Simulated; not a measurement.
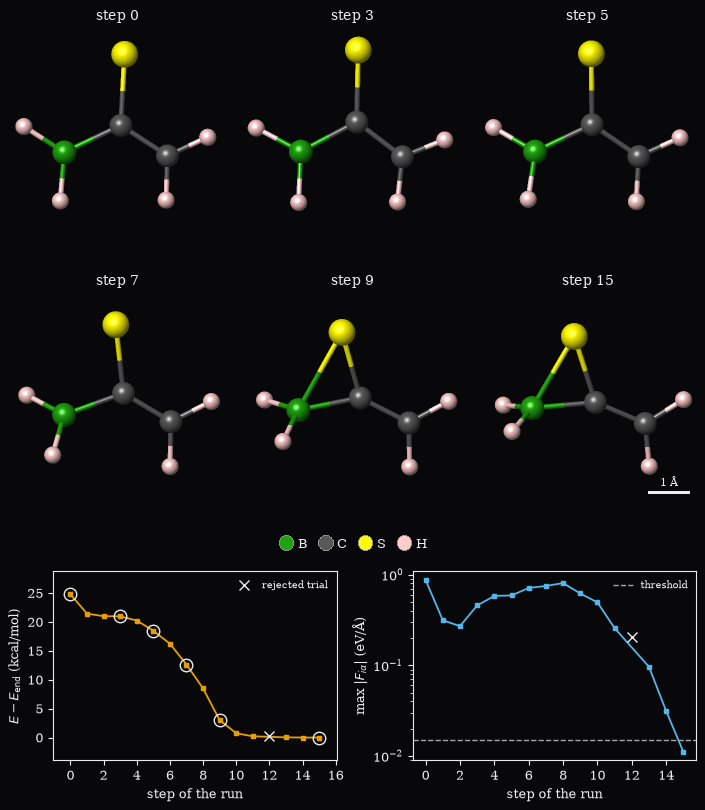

Frames of a relaxation of C₂H₄BS (charge −1), marked on the history of the run. Style: ball-and-stick. Shown face on.

The run was meant to prepare an end point of a later path (torsion) calculation, from a guessed geometry; whether the relaxed structure still is that end point isn't judged here.

All numbers below come from an electronic-structure code, RKS BLYP-D4/def2-SVP.

Input file:
```yaml
crystal:
  periodic: [false, false, false]
  atoms:
    - { symbol: B, position_ang: [0.18917, 1.2785, 0.14979] }
    - { symbol: C, position_ang: [0.26299, -0.16787, -0.34379] }
    - { symbol: C, position_ang: [-0.49506, -1.15214, 0.21547] }
    - { symbol: S, position_ang: [1.36345, -0.54393, -1.64206] }
    - { symbol: H, position_ang: [0.82353, 2.13851, -0.34326] }
    - { symbol: H, position_ang: [-0.51622, 1.5652, 1.05874] }
    - { symbol: H, position_ang: [-1.1816, -0.93967, 1.02543] }
    - { symbol: H, position_ang: [-0.44627, -2.1786, -0.12031] }
total_charge: -1
basis:
  gaussian: { orbitals: def2-SVP }
hamiltonian:
  xc: blyp
  dispersion: d4
relax:
  f_tol: 0.015
  max_steps: 40
output:
  orbitals: {}
```

Launched with:
```bash
dft run input.yaml --threads 1 --pin off --max-ram 2048MiB --backend cpu --events-out ev --progress --plain --runs-dir out
```

**Describe the path.**

After 14 accepted moves (15 points after the start) the energy has fallen by 24.8 kcal/mol. The largest force component goes from 0.87 to 0.011 eV/Å. The line search rejected the trial step at point 12 of the run, counted from 0. The atom that moves furthest after the best rigid fit is H6 (1.42 Å). By element the largest moves are H 1.42 Å, S 0.84 Å, C 0.31 Å, B 0.25 Å. Among the contacts that change: B1–S4 2.813 → 2.078 Å, B1–H5 1.177 → 1.234 Å, B1–H6 1.186 → 1.234 Å, C2–S4 1.743 → 1.788 Å. Bond angles that change, for instance: B1–C2–S4 118.3° → 76.6°, B1–C2–C3 121.6° → 151.0°, C3–C2–S4 120.1° → 132.4°. Among other motions, torsion angles change about B1–C2 by about 90°. Cost: 39 s on 1 thread of Arm Neoverse V1, with other jobs on the host, peak memory 0.12 GiB. From step 0 to 3: H5 moves most (0.26 Å), energy −3.81 kcal/mol. From step 3 to 5: H6 moves most (0.32 Å), energy −2.50 kcal/mol. From step 5 to 7: H6 moves most (0.39 Å), energy −5.85 kcal/mol. From step 7 to 9: H6 moves most (0.39 Å), energy −9.62 kcal/mol. From step 9 to 15: H6 moves most (0.27 Å), energy −3.01 kcal/mol.

Limits of the set-up: the basis has no diffuse functions, which an anion needs.
